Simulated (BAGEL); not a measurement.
# [BNH4O2]+ (SMILES [NH2+]B(O)O) at UHF/STO-3G (density fitting with qzvpp-jkfit)

What is the energy change on altering one bond length of [BNH4O2]+ at UHF/STO-3G (density fitting with qzvpp-jkfit)? 

The results are computed with BAGEL 1.2.2.

6 further runs of the same task are left out: 4 that didn't finish, 2 set aside as unsound or not needed.

### 1 The molecule

[BNH4O2]+ has 8 atoms, charge +1, and is taken as a doublet. SMILES: `[NH2+]B(O)O`. The shape is that of a GFN2-xTB optimisation. This is one conformer, not always the lowest.

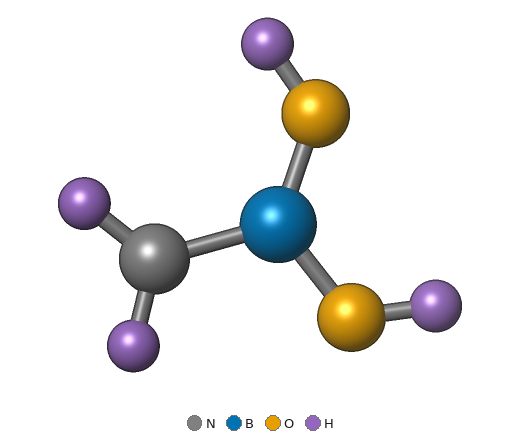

Viewed from a chosen angle; nitrogen grey, boron blue, oxygen amber, hydrogen purple.

### 2 A single-point energy at UHF/STO-3G (density fitting with qzvpp-jkfit)

Contents of job.json:

```json
{ "bagel" : [

{
  "title" : "molecule",
  "basis" : "sto-3g",
  "df_basis" : "qzvpp-jkfit",
  "angstrom" : "true",
  "geometry" : [
    { "atom" : "N", "xyz" : [   -0.570470,    1.019260,   -0.132130 ] },
    { "atom" : "B", "xyz" : [    0.081700,   -0.277950,    0.047760 ] },
    { "atom" : "O", "xyz" : [    1.375800,   -0.500400,   -0.162470 ] },
    { "atom" : "O", "xyz" : [   -0.769100,   -1.234940,    0.457390 ] },
    { "atom" : "H", "xyz" : [   -1.564340,    1.106590,    0.063170 ] },
    { "atom" : "H", "xyz" : [   -0.122090,    1.880450,   -0.429380 ] },
    { "atom" : "H", "xyz" : [    2.024690,    0.141740,   -0.461290 ] },
    { "atom" : "H", "xyz" : [   -0.456180,   -2.134760,    0.616960 ] }
  ]
},
{ "title" : "uhf", "charge" : 1, "nopen" : 1 },
{ "title" : "print", "file" : "orbitals.molden", "orbitals" : "true" }

]}
```

On the command line:

```
$ BAGEL_NUM_THREADS=1 BAGEL job.json > job.out
```

The program printed:

```text
* using 1 threads per process

  ===============================================================
  ===============================================================

  *** Geometry ***

  { "atom" : "N", "xyz" : [     -1.078032,      1.926122,     -0.249690 ] },
  { "atom" : "B", "xyz" : [      0.154391,     -0.525249,      0.090253 ] },
  { "atom" : "O", "xyz" : [      2.599885,     -0.945619,     -0.307024 ] },
  { "atom" : "O", "xyz" : [     -1.453388,     -2.333698,      0.864342 ] },
  { "atom" : "H", "xyz" : [     -2.956174,      2.091152,      0.119374 ] },
  { "atom" : "H", "xyz" : [     -0.230717,      3.553535,     -0.811411 ] },
  { "atom" : "H", "xyz" : [      3.826110,      0.267850,     -0.871712 ] },
  { "atom" : "H", "xyz" : [     -0.862055,     -4.034112,      1.165885 ] },

  Number of auxiliary basis functions:      378

  Since a DF basis is specified, we compute 2- and 3-index integrals:
    o Being stored without compression. Storage requirement is 0.002 GB

  Number of basis functions:       24
  Number of electrons      :       32

    * METHOD: MOLECULE                             0.09

  *** Open-shell HF ***

  === Nuclear Repulsion ===
   116.7431987763

      * DIIS with orbital gradients will be used.

  === UHF iteration (sto-3g) ===
      0       -227.91729874          0.04540970           0.02
      1       -228.00823684          0.01569676           0.01
      2       -228.01954524          0.00537090           0.01
      3       -228.02110812          0.00103184           0.02
      4       -228.02146382          0.00020385           0.01
      5       -228.02150438          0.00006821           0.02
      6       -228.02151388          0.00002377           0.02
      7       -228.02151573          0.00001015           0.02
      8       -228.02151621          0.00000525           0.02
      9       -228.02151628          0.00000267           0.02
     10       -228.02151629          0.00000124           0.02
     11       -228.02151630          0.00000060           0.01
     12       -228.02151630          0.00000032           0.02
     13       -228.02151630          0.00000011           0.01
     14       -228.02151630          0.00000004           0.02
     15       -228.02151630          0.00000002           0.02
     16       -228.02151630          0.00000001           0.01
    * SCF iteration converged.

    * S^2 (UHF) is 0.7639

    * Permanent dipole moment:
           (    0.356919,    -1.918053,     0.389367) a.u.

    * METHOD: UHF                                  0.30

    * METHOD: PRINT                                0.00

  ===============================================================
```

Wall time 0.54 s (1 thread of Arm Neoverse V2, shared host); peak memory 0.081 GiB.

### 3 The distorted shape at the same level

Contents of input.json:

```json
{ "bagel": [

{
  "title": "molecule",
  "basis": "sto-3g",
  "df_basis": "qzvpp-jkfit",
  "angstrom": true,
  "geometry": [
    { "atom": "N", "xyz": [   -0.073488,    0.975591,   -0.229789 ] },
    { "atom": "B", "xyz": [    0.578682,   -0.321619,   -0.049899 ] },
    { "atom": "O", "xyz": [    1.872782,   -0.544069,   -0.260129 ] },
    { "atom": "O", "xyz": [   -0.272118,   -1.278609,    0.359731 ] },
    { "atom": "H", "xyz": [   -1.564340,    1.106590,    0.063170 ] },
    { "atom": "H", "xyz": [    0.374892,    1.836781,   -0.527039 ] },
    { "atom": "H", "xyz": [    2.521672,    0.098071,   -0.558949 ] },
    { "atom": "H", "xyz": [    0.040802,   -2.178429,    0.519301 ] }
  ]
},
{ "title": "uhf", "charge": 1, "nopen": 1 },
{ "title": "print", "file": "orbitals.molden", "orbitals": true }

]}
```

On the command line:

```
$ BAGEL_NUM_THREADS=1 BAGEL input.json > input.out
```

The program printed:

```text
* using 1 threads per process

  ===============================================================
  ===============================================================

  *** Geometry ***

  { "atom" : "N", "xyz" : [     -0.138872,      1.843600,     -0.434238 ] },
  { "atom" : "B", "xyz" : [      1.093550,     -0.607772,     -0.094295 ] },
  { "atom" : "O", "xyz" : [      3.539045,     -1.028141,     -0.491573 ] },
  { "atom" : "O", "xyz" : [     -0.514228,     -2.416221,      0.679793 ] },
  { "atom" : "H", "xyz" : [     -2.956174,      2.091152,      0.119374 ] },
  { "atom" : "H", "xyz" : [      0.708443,      3.471013,     -0.995959 ] },
  { "atom" : "H", "xyz" : [      4.765269,      0.185327,     -1.056261 ] },
  { "atom" : "H", "xyz" : [      0.077105,     -4.116634,      0.981337 ] },

  Number of auxiliary basis functions:      378

  Since a DF basis is specified, we compute 2- and 3-index integrals:
    o Being stored without compression. Storage requirement is 0.002 GB

  Number of basis functions:       24
  Number of electrons      :       32

    * METHOD: MOLECULE                             0.09

  *** Open-shell HF ***

  === Nuclear Repulsion ===
   114.9418551074

      * DIIS with orbital gradients will be used.

  === UHF iteration (sto-3g) ===
      0       -227.81690154          0.04576171           0.02
      1       -227.90457207          0.01725657           0.01
      2       -227.91745889          0.00649183           0.01
      3       -227.91992118          0.00098994           0.02
      4       -227.92115433          0.00018283           0.01
      5       -227.92197347          0.00008612           0.02
      6       -227.92271797          0.00008114           0.02
      7       -227.92293170          0.00008104           0.01
      8       -227.92312257          0.00007881           0.01
      9       -227.92280559          0.00007963           0.01
     10       -227.92282829          0.00007944           0.01
     11       -227.92282886          0.00007930           0.02
     12       -227.92349942          0.00008225           0.02
     13       -227.92221955          0.00011803           0.02
     14       -227.92281478          0.00009070           0.02
     15       -227.92331989          0.00007962           0.02
     16       -227.92311728          0.00007996           0.02
     17       -227.92338663          0.00008479           0.02
     18       -227.92292523          0.00008566           0.02
     19       -227.92262523          0.00009271           0.02
     20       -227.92261405          0.00009633           0.02
     21       -227.92272312          0.00008522           0.02
     22       -227.92314311          0.00008303           0.01
     23       -227.92323763          0.00008220           0.02
     24       -227.92330653          0.00008128           0.01
     25       -227.92316261          0.00008155           0.01
     26       -227.92363627          0.00007910           0.02
     27       -227.92419077          0.00007808           0.02
     28       -227.92439128          0.00008054           0.01
     29       -227.92467696          0.00008378           0.02
     30       -227.92460918          0.00008721           0.01
     31       -227.92520821          0.00011419           0.01
     32       -227.92514087          0.00008300           0.02
     33       -227.92521446          0.00002762           0.02
     34       -227.92522362          0.00001273           0.02
     35       -227.92522233          0.00000648           0.01
     36       -227.92522354          0.00000371           0.01
     37       -227.92522370          0.00000227           0.02
     38       -227.92522381          0.00000144           0.01
     39       -227.92522384          0.00000098           0.01
     40       -227.92522387          0.00000062           0.02
     41       -227.92522388          0.00000036           0.02
     42       -227.92522389          0.00000023           0.01
     43       -227.92522389          0.00000010           0.02
     44       -227.92522389          0.00000003           0.01
     45       -227.92522389          0.00000001           0.01
     46       -227.92522389          0.00000001           0.02
    * SCF iteration converged.

    * S^2 (UHF) is 0.9303

    * Permanent dipole moment:
           (    0.672059,    -1.975094,     0.335056) a.u.

    * METHOD: UHF                                  0.75

    * METHOD: PRINT                                0.00

  ===============================================================
```

Wall time 1 s (1 thread of Arm Neoverse V2, shared host); peak memory 0.081 GiB.

### 4 Results

At UHF/STO-3G (density fitting with qzvpp-jkfit):

```
                                                         quantity          value
                                        first shape: total energy  -228.02152 Eh
                                                first shape: ⟨S²⟩          0.764
                                    distorted shape: total energy  -227.92522 Eh
                                            distorted shape: ⟨S²⟩          0.930
energy change with the N1–H5 bond stretched from 1.017 to 1.525 Å       2.620 eV
```

**Reading.** With the N1–H5 bond stretched from 1.017 to 1.525 Å the energy rises by 2.62 eV (253 kJ/mol). The first shape isn't relaxed at this level, so the change isn't measured from a minimum. The minimal basis adds a large error of its own. ⟨S²⟩ (distorted shape) is 0.93 where a pure doublet has 0.75: the reference is spin-contaminated.
